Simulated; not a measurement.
**What do other settings change for generalised stacking fault on (110) of a LiCl-LiBr solid solution (56 atoms)?**

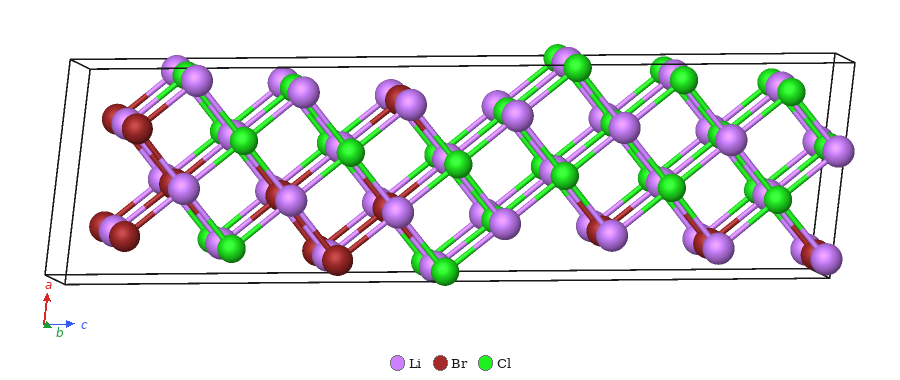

The cell (lithium purple, bromine red, chlorine green). Some periodic images of atoms are drawn too.

The cell holds 56 atoms: 28 Li, 10 Br and 18 Cl. Its edges and angles: a = 7.448 Å, b = 5.266 Å, c = 26.450 Å, α = 90.0°, β = 83.3°, γ = 90.0°. It derives from LiCl and LiBr. Rock-salt LiCl lattice (a = 5.2663 Å, the value set for the mixture), cell with z along [110], 2 x 1 x 7 periods; the third cell vector is tilted by 0.833 of 1/2[1-10] and lengthened by 0.2 Å, so the cell holds one fault; displaced by a Gaussian of 0.01 Å; 10 of 28 Cl sites given to Br at random (lattice constant by Vegard's rule between LiCl and LiBr).

Geometry: as built.

Reference run: Kohn-Sham DFT, PBE, PAW (set soft_2), plane waves, cutoff 420 eV, k-mesh 2×3×1, gaussian smearing of 0.05 eV.

| Property | Result |
| --- | --- |
| r.m.s. force component | 0.1168 eV/Å |
| pressure | 0.4992 GPa |
| gap (highest filled to lowest empty level) | 5.462 eV |
| SCF cycles | 6 |
| time | 1.9 min on 4 threads of Arm Neoverse V2, shared host |

Q: Estimate how much each variant changes the results, and its time and memory.
- k-mesh 3×4×2
- support functions low
- cutoff 350 eV
- dispersion D4
- Γ point alone

Each row is set against the plane-wave reference (Kohn-Sham DFT, PBE, PAW (set soft_2), plane waves; r.m.s. force component 0.117 eV/Å). Energies are set beside the reference only for runs with its functional, potentials and electron count. The program adds a Pulay correction for the finite basis to its stress, so pressure follows the cutoff otherwise than in a code without one. Times are for 4 threads of Arm Neoverse V2, shared host. The reference's time includes Bader charges, the DOS and grids, which some other runs skip.

```
                  run  Δ force, r.m.s. (meV/Å)  share of r.m.s. force (%)  Δ energy (meV/atom)  Δ pressure (GPa)  Δ gap (eV)  cycles     time  host memory (GiB)
            reference                        -                          -                    -                 -           -       6  1.9 min                2.9
         k-mesh 3×4×2                    0.193                      0.166               -0.671           -0.0204      0.0012       6  2.4 min                4.6
support functions low                    0.101                     0.0868               -0.247            0.0019      8.0e-4      15     77 s                1.5
        cutoff 350 eV                    0.091                     0.0783                0.593           -0.0026      5.0e-4       6     38 s                2.3
        dispersion D4                     1.63                       1.40                    -             -1.17           0       6     46 s                2.9
        Γ point alone                     23.6                       20.2                -24.3            -0.640     -0.0033       7    6.1 s               0.94
```

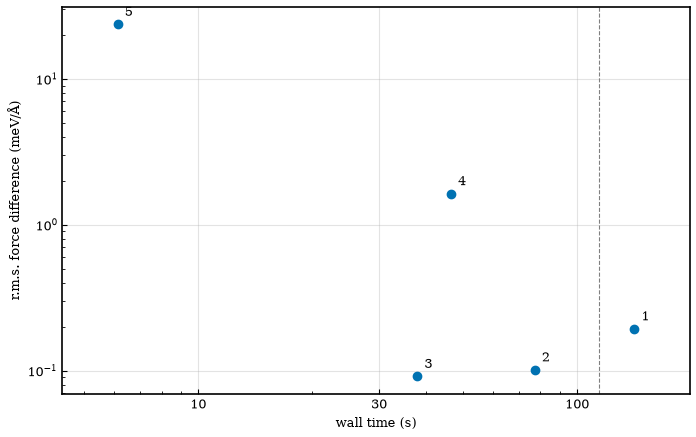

Force difference from the reference against wall time; the dashed line marks the reference's time. Points: 1 k-mesh 3×4×2; 2 support functions low; 3 cutoff 350 eV; 4 dispersion D4; 5 Γ point alone.

The change to dispersion D4 moves the forces by 1.6 meV/Å r.m.s. (1.4 %). Among numerical settings the force difference runs from 0.091 meV/Å (cutoff 350 eV) to 24 meV/Å (Γ point alone). Differences between support functions and plane waves include what basis error the plane-wave run still has. The cell is under 6 Å thick along one periodic direction, so every atom has periodic images of itself close by, which move with it and show among its neighbours and in g(r).

[Logs are printed without paths, hosts, clocks, repeated set-up lines and the standing remarks that a program may print on its own settings, such as how far it seeks lower states.]

[Hosts, paths, dates, database ids (printed as entryN), source tags and the programs' standing remarks are cut or masked in the printed files.]
